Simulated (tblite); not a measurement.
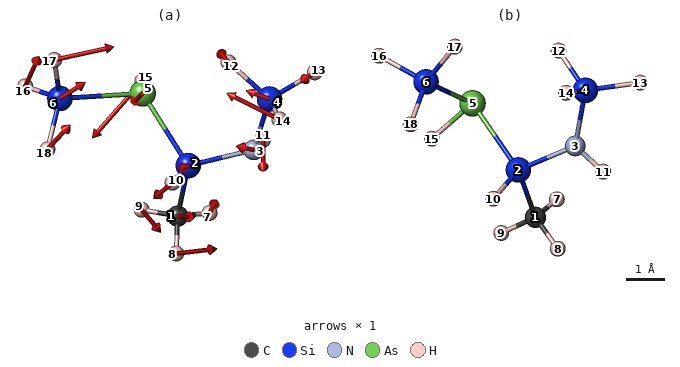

The structure of CH₁₂AsNSi₃ before (left) and after (right) a relaxation, at one scale. The red arrows give the displacements, at their true length.

Style: ball-and-stick. Shown at a tilt.

Method: GFN2-xTB geometry optimisation, gas phase (tblite 0.8.0). 

> What changed between the two?

Over 268 geometry steps the energy falls by 24.8 kcal/mol. The largest move after the best rigid fit is that of H15, 2.04 Å. Largest moves by element: H 2.04 Å, Si 0.87 Å, As 0.87 Å, C 0.68 Å, N 0.57 Å. Near-neighbour distances that change, for instance: N3–Si4 1.786 → 1.725 Å, Si2–N3 1.782 → 1.742 Å, Si2–H10 1.449 → 1.487 Å, N3–H11 1.042 → 1.007 Å. Among the angles between lasting bonds that change: Si2–As5–H15 113.9° → 91.8°, Si6–As5–H15 109.8° → 92.4°, Si2–N3–Si4 112.1° → 128.3°. Among other motions, groups turn about C1–Si2 by about 35°.

Cost: the GFN2-xTB geometry optimisation behind this (18 atoms in its input) took 2.2 s of wall time on one thread of Arm Neoverse V2, with a peak memory of 0.18 GiB. The host was shared with other jobs, which can slow a run.
